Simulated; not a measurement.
# The perfect (8,0) GaN nanotube, part 2 of 4

Wanted: the relaxed geometry and the bands of the (8,0) GaN nanotube.

DFT PBE, plane waves, PAW; relaxation of a wire's period (the session's first sound run).

So far: Starting point; Relaxation of atoms and period.

## 2. Relaxation of atoms and period (continued)

Relaxation path:

```tsv
step	energy less that of the first step (eV)	largest force component (eV/Å)	pressure (GPa)	volume (Å³)
1	0.0000	0.6371	1.19	1242.10
2	-0.6567	0.1632	0.46	1239.56
3	-0.7077	0.0126	-0.11	1237.59
4	-0.7091	0.0055	0.01	1237.14
5*	-0.7051	0.0055	0.01	1237.14
```

Relaxation steps marked * repeat the geometry before them on a plane-wave basis chosen anew for their cell, so energy and pressure can jump there.

The run keeps the 8 symmetry operations that it works with, so distortions that break them were not tested.

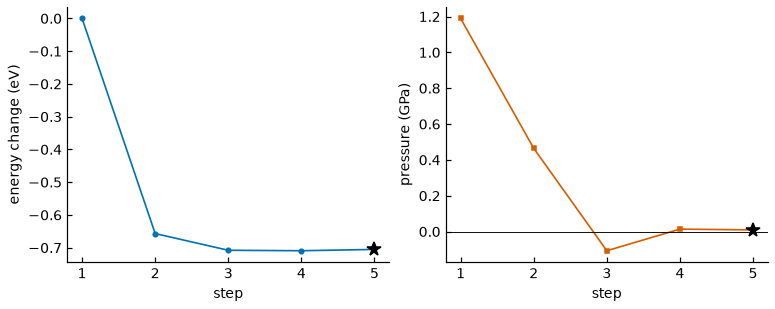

Energy and pressure along the relaxation. Stars mark steps on a basis chosen anew.

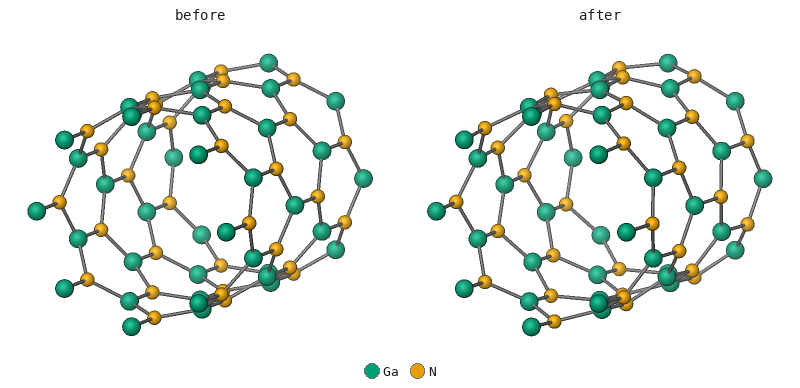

Before and after, at one scale.

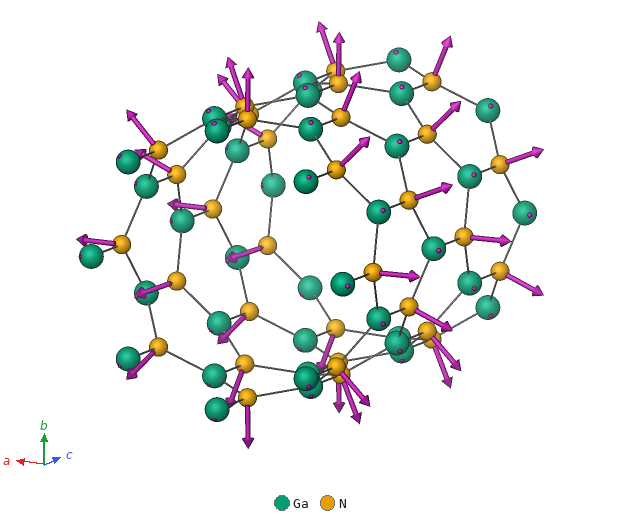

Displacements in the relaxation, exaggerated, measured against the changing cell; the longest in the cell stands for 0.15 Å. 1×1×2 cells are drawn. Some periodic images of atoms are drawn too.

```tsv
cell as run	before	after	change
c (Å)	5.550	5.528	-0.4 %
```

The atoms that moved most (Å, along periodic axes as changes of fractional coordinates times the final cell, across vacuum about the mean position):

```tsv
atom	dx	dy	dz	length
N11	-0.103	-0.103	0.005	0.146
N10	-0.103	0.103	0.005	0.146
N15	0.103	-0.103	0.005	0.146
N14	0.103	0.103	0.005	0.146
N29	0.056	0.134	0.005	0.145
N31	0.134	0.056	0.005	0.145
N27	-0.056	0.134	0.005	0.145
N32	0.134	-0.056	0.005	0.145
```

Final coordinates:

```xyz
32
Lattice="14.9600 0.0000 0.0000 0.0000 14.9600 0.0000 0.0000 0.0000 5.5279" Properties=species:S:1:pos:R:3
Ga    3.3925    7.4798   -0.0051
Ga    4.5894   10.3703   -0.0051
Ga    4.5894    4.5894   -0.0051
Ga    7.4798   11.5671   -0.0051
Ga    7.4798    3.3925   -0.0051
Ga   10.3703   10.3703   -0.0051
Ga   10.3703    4.5894   -0.0051
Ga   11.5671    7.4798   -0.0051
N     3.2553    7.4798    1.8477
N     4.4920   10.4677    1.8478
N     4.4920    4.4920    1.8478
N     7.4798   11.7044    1.8477
N     7.4798    3.2553    1.8477
N    10.4677   10.4677    1.8478
N    10.4677    4.4920    1.8478
N    11.7044    7.4798    1.8477
Ga    3.7034    9.0442    2.7588
Ga    3.7034    5.9155    2.7588
Ga    5.9155   11.2562    2.7588
Ga    5.9155    3.7034    2.7588
Ga    9.0442   11.2562    2.7588
Ga    9.0442    3.7034    2.7588
Ga   11.2562    9.0442    2.7588
Ga   11.2562    5.9155    2.7588
N     3.5764    9.0967    4.6117
N     3.5764    5.8629    4.6117
N     5.8629   11.3833    4.6117
N     5.8629    3.5764    4.6117
N     9.0967   11.3833    4.6117
N     9.0967    3.5764    4.6117
N    11.3833    9.0967    4.6117
N    11.3833    5.8629    4.6117
```

This step gave:

* cell length along the wire: 5.528 Å

The cell's length comes to 5.528 Å with spin left out.

## 3. The perfect wire

This step: DFT PBE, plane waves, PAW; bands of a perfect wire.

At the relaxed period the bands are computed along the axis; those that cross an energy going forward count the channels that a perfect wire would open there.

Input file input.yaml:

```yaml
crystal:
  lattice:
    - [14.96, 0.0, 0.0]
    - [0.0, 14.96, 0.0]
    - [0.0, 0.0, 5.5278547226]
  atoms:
    - { symbol: Ga, position: [0.2267742, 0.499988892, 0.999068478] }
    - { symbol: Ga, position: [0.306775657, 0.693202127, 0.999075493] }
    - { symbol: Ga, position: [0.306775657, 0.306775657, 0.999075493] }
    - { symbol: Ga, position: [0.499988892, 0.773203585, 0.999068478] }
    - { symbol: Ga, position: [0.499988892, 0.2267742, 0.999068478] }
    - { symbol: Ga, position: [0.693202127, 0.693202127, 0.999075493] }
    - { symbol: Ga, position: [0.693202127, 0.306775657, 0.999075493] }
    - { symbol: Ga, position: [0.773203585, 0.499988892, 0.999068478] }
    - { symbol: "N", position: [0.217597323, 0.499988892, 0.334255385] }
    - { symbol: "N", position: [0.300265508, 0.699712277, 0.334266558] }
    - { symbol: "N", position: [0.300265508, 0.300265508, 0.334266558] }
    - { symbol: "N", position: [0.499988892, 0.782380462, 0.334255385] }
    - { symbol: "N", position: [0.499988892, 0.217597323, 0.334255385] }
    - { symbol: "N", position: [0.699712277, 0.699712277, 0.334266558] }
    - { symbol: "N", position: [0.699712277, 0.300265508, 0.334266558] }
    - { symbol: "N", position: [0.782380462, 0.499988892, 0.334255385] }
    - { symbol: Ga, position: [0.247554825, 0.604556441, 0.499071491] }
    - { symbol: Ga, position: [0.247554825, 0.395421343, 0.499071491] }
    - { symbol: Ga, position: [0.395421343, 0.752422959, 0.499071491] }
    - { symbol: Ga, position: [0.395421343, 0.247554825, 0.499071491] }
    - { symbol: Ga, position: [0.604556441, 0.752422959, 0.499071491] }
    - { symbol: Ga, position: [0.604556441, 0.247554825, 0.499071491] }
    - { symbol: Ga, position: [0.752422959, 0.604556441, 0.499071491] }
    - { symbol: Ga, position: [0.752422959, 0.395421343, 0.499071491] }
    - { symbol: "N", position: [0.239061663, 0.608069792, 0.834262218] }
    - { symbol: "N", position: [0.239061663, 0.391907992, 0.834262218] }
    - { symbol: "N", position: [0.391907992, 0.760916121, 0.834262218] }
    - { symbol: "N", position: [0.391907992, 0.239061663, 0.834262218] }
    - { symbol: "N", position: [0.608069792, 0.760916121, 0.834262218] }
    - { symbol: "N", position: [0.608069792, 0.239061663, 0.834262218] }
    - { symbol: "N", position: [0.760916121, 0.608069792, 0.834262218] }
    - { symbol: "N", position: [0.760916121, 0.391907992, 0.834262218] }
kpoints:
  mp_grid: { grid: [1, 1, 15] }
  band_path: { path: ["Γ", Z], npoints: 90 }
scf:
  occupations: { method: fermi_dirac, width: 0.05 }
hamiltonian:
  xc: pbe
output:
  dos: { e_range: [-5, 4] }
  write_potential: true
  write_density: true
  volumetric_format: npy
```

Started as:

```console
$ dft run input.yaml --threads 4 --pin off --max-ram 16384MiB --backend cpu --events-out ev --progress --plain --runs-dir out
```

Numbers of over 12 decimals in the logs are rounded to 6 here.

The program printed:

```text
[...]
Crystal: 32 atoms, lattice volume = 1237.143 Å³
Basis set: ecut = 420 eV, 24151 PW (Γ)
Bands: 176, of which v1, the nominal top of the filled ones, is band 144 counted from 1 (143 counted from 0)
Symmetry: 8 space group operations
[...]
k-points: 8 of 15 (time reversal used)
[...]
SCF iter   1: F=—  HF=-66673.321411 eV  |F-HF|=—  |Δ(HF+E_count)|=         —  Δρ=1.84e-3  dr2=4.16e-2  ethr=1.77e-3  ⟨swp⟩=6.2  Hψ=5753  notcnv=0  defer=52
[...]
SCF iter   9: F=-66673.361478 eV  HF=-66673.361478 eV  |F-HF|=2.42e-9  |Δ(HF+E_count)|=   1.74e-8  Δρ=9.12e-7  dr2=1.08e-8  ethr=3.47e-11  ⟨swp⟩=11.1  Hψ=4871  notcnv=0
SCF 1 converged in 9 iterations: F = -66673.361478 eV  dr2 = 1.08e-8
[...]
NSCF: frozen V_eff on 91 k-points
WARN: The output density's exchange-correlation potential varies sharply where the density is thin. Do not read a vacuum level from v_tot or v_xc, or from such a field of the output density. On a cell that repeats whose density bears no net charge and no dipole along the vacuum's axis use v_es (v_loc + v_h of the components); under efield.dipole_correction with no amplitude use v_es + v_field, which holds any externa [...]
SCF converged after 9 iterations
Free energy (F): -66673.361478 eV
[...]
Internal energy: -66673.361478 eV  (E = F + TS)
E sigma→0 (E₀):  -66673.361478 eV
Fermi energy:    -0.057850 eV
[...]
--- Band table (eV; the first three rows and the last of 8) ---
  k-point 0: bands = [... 140 lower, -1.1837, -1.1817, -1.0623, -1.0623, 0.8559, 1.7099, 1.7099, 2.6503, ... 28 higher]
  k-point 1: bands = [... 140 lower, -1.2082, -1.2061, -1.0732, -1.0732, 0.9452, 1.7582, 1.7582, 2.6646, ... 28 higher]
  k-point 2: bands = [... 140 lower, -1.2795, -1.2770, -1.1059, -1.1059, 1.1689, 1.8966, 1.8966, 2.7059, ... 28 higher]
  k-point 7: bands = [... 140 lower, -1.5207, -1.5207, -1.3192, -1.3140, 2.6531, 2.8969, 3.2569, 3.2604, ... 28 higher]
```

It took 9.4 min on 4 threads of Arm Neoverse V1, shared host; peak memory 11 GiB.

The column dr2 measures how far the density is from self-consistency, as an energy; F and HF (Harris–Foulkes) agree once it is small.

This step gave:

| Item | Value |
| --- | --- |
| band gap | 1.918 eV |

Electronic bands along the path, in eV, zero at the Fermi level; v1 is the highest filled band, c1 the lowest empty one:

```tsv
point	v4	v3	v2	v1	c1	c2	c3	c4
Γ	-1.13	-1.12	-1.00	-1.00	0.91	1.77	1.77	2.71
Z	-1.51	-1.51	-1.26	-1.26	2.84	2.85	3.31	3.31
```

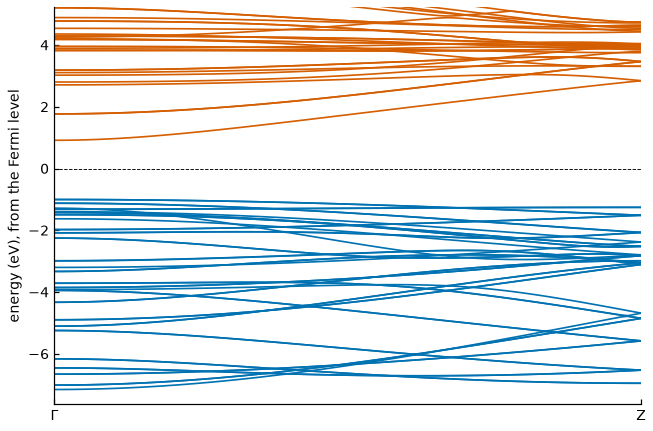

Electronic bands along the path; lines of filled and empty bands in two colours.

The gap is 1.92 eV, with spin left out.

On this path the gap is direct, 1.92 eV, with the valence top at Γ and the conduction bottom at Γ.

[end of part 2 of 4]

[Logs are printed without paths, hosts, clocks, repeated set-up lines and the standing remarks that a program may print on its own settings, such as how far it seeks lower states.]

[Hosts, paths, dates, database ids (printed as entryN), source tags and the programs' standing remarks are cut or masked in the printed files.]
